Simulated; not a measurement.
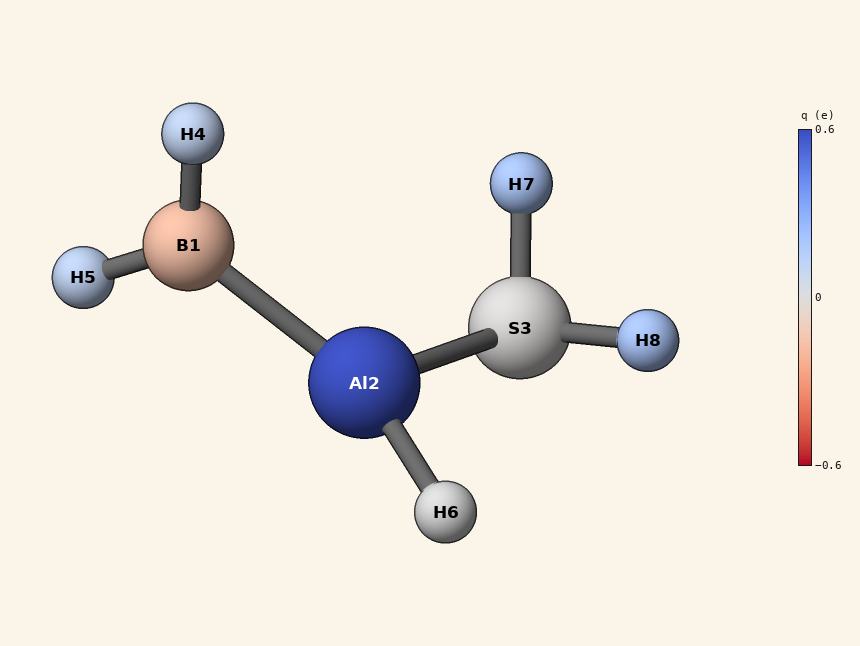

Atoms are coloured by their Mulliken charges. Charge +1, singlet. The geometry was computed by an optimisation with PBE-D4/def2-SVP. No frequency run is at hand to confirm it as a minimum. Level of theory: RKS PBE-D4/def2-SVP.

Question: Which atom carries the highest charge (most positive or least negative)?

Answer: Al2 (0.58 e).

Question: And the lowest?

Answer: B1 (−0.16 e).

Give the Mulliken charges atom by atom.

```json
{"atom": "B1", "value (e)": "−0.16"}
{"atom": "Al2", "value (e)": "0.58"}
{"atom": "S3", "value (e)": "−0.01"}
{"atom": "H4", "value (e)": "0.11"}
{"atom": "H5", "value (e)": "0.11"}
{"atom": "H6", "value (e)": "0.00"}
{"atom": "H7", "value (e)": "0.18"}
{"atom": "H8", "value (e)": "0.19"}
```

Mulliken values depend strongly on the basis set and can even reverse the polarity of a bond.

Cost: the run behind this (8 atoms in its input) needed 16 s of wall time on 2 threads of Arm Neoverse V2. Launch command: `dft run in.yaml --threads 2 --pin off --events-out ev --progress --plain --max-ram 4352MiB`. The host was shared with other jobs. The program was a development build.
